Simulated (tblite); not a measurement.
**C7H11FN (charge +1): frequency calculation**

The run: frequency calculation of C7H11FN, charge +1, SMILES C[N+](C)(C)C=C=C=CF. Method and program: GFN2-xTB harmonic vibrations, gas phase (tblite 0.8.0).

It belongs to a series of runs on one base structure; here: H replaced by F.

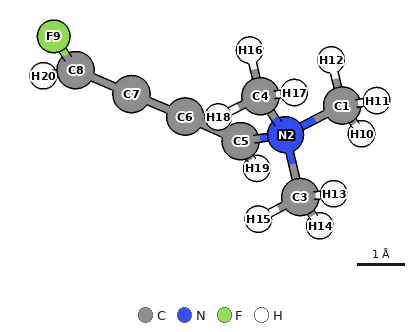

The structure (ball-and-stick view, seen at a tilt; atoms are numbered from 1 in the order of the input).

**Key numbers**

```tsv
quantity	value
outcome	converged
total energy	−754.6642 eV
zero-point energy	102.8820 kcal/mol
hardware	1 CPU thread, shared host
wall time	0.72 s
peak memory	0.18 GiB
```

**Input**
```
{"job": {"kind": "ir", "xc": "GFN2-xTB", "basis": "xTB"}, "charge": 1, "multiplicity": 1}
C     -1.722689     0.425480    -1.335277
N     -0.917129     0.027052    -0.163023
C     -1.757872     0.048186     1.051594
C     -0.386323    -1.332342    -0.368869
C      0.167911     0.996931     0.007325
C      1.438784     0.678410    -0.002830
C      2.671568     0.436046    -0.004044
C      3.956889     0.164186    -0.011276
F      4.410792    -1.064442    -0.182558
H     -2.131537     1.424406    -1.191316
H     -2.545883    -0.272600    -1.479425
H     -1.100278     0.429190    -2.229081
H     -2.576303    -0.663452     0.953390
H     -2.174532     1.042239     1.206890
H     -1.158945    -0.218639     1.921387
H      0.230822    -1.361992    -1.265428
H     -1.207751    -2.037841    -0.480149
H      0.223329    -1.629153     0.483090
H     -0.162232     2.014595     0.147687
H      4.736232     0.904419     0.119483
```

The first line tells a small driver script what to run in tblite; the rest is the geometry in Å.

Run as:
```bash
OMP_NUM_THREADS=1 python <driver script> task.json out
```

**The program's output**
```
mode    cm-1     km/mol
  1      28.5      0.50
  2      66.8      2.89
  3     162.8      0.13
  4     169.7      0.34
  5     192.4      2.06
  6     218.6     15.07
  7     266.0      0.11
  8     282.4      0.19
  9     304.7      0.40
 10     356.7      1.75
 11     361.8      0.47
 12     424.4      0.26
 13     443.8      1.23
 14     480.4      1.97
 15     524.3      4.84
 16     570.2      4.54
 17     699.3     22.85
 18     789.8      2.51
 19     793.2      0.14
 20     900.5     28.24
 21     986.7     66.63
 22     988.5     10.71
 23    1000.6      9.67
 24    1021.0      0.02
 25    1080.4      0.09
 26    1081.1      0.42
 27    1151.3    184.31
 28    1176.1      5.44
 29    1225.4      0.64
 30    1233.4     28.60
 31    1263.6     24.42
 32    1311.8     54.23
 33    1409.0     21.47
 34    1409.4     23.47
 35    1430.1     14.31
 36    1436.8      0.34
 37    1450.6      3.08
 38    1451.3      2.21
 39    1460.7     26.22
 40    1462.5     28.44
 41    1476.5     52.99
 42    1711.0     79.55
 43    2184.5    125.60
 44    3037.9      0.14
 45    3039.6      0.85
 46    3039.8      0.31
 47    3043.7      0.78
 48    3044.6      0.03
 49    3044.9      0.01
 50    3046.6      3.64
 51    3048.9     22.15
 52    3049.5      2.29
 53    3050.8      4.82
 54    3082.8     12.40
```

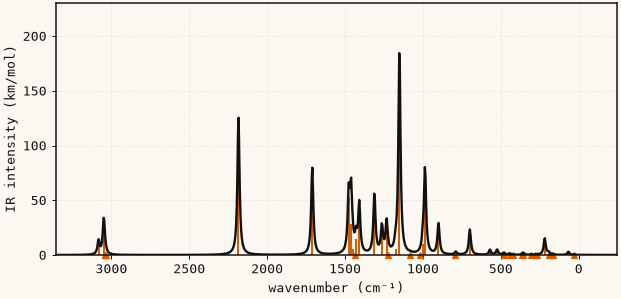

Harmonic infrared spectrum, unscaled: sticks (degenerate modes added up, dark ones marked on the axis) with a Lorentzian envelope of 16 cm⁻¹ full width, scaled to the tallest stick. 54 modes from 28 to 3083 cm⁻¹, none imaginary. The strongest line is at 1151 cm⁻¹ (184 km/mol).

Hardware: one thread of Arm Neoverse V1. The machine was shared with other jobs.
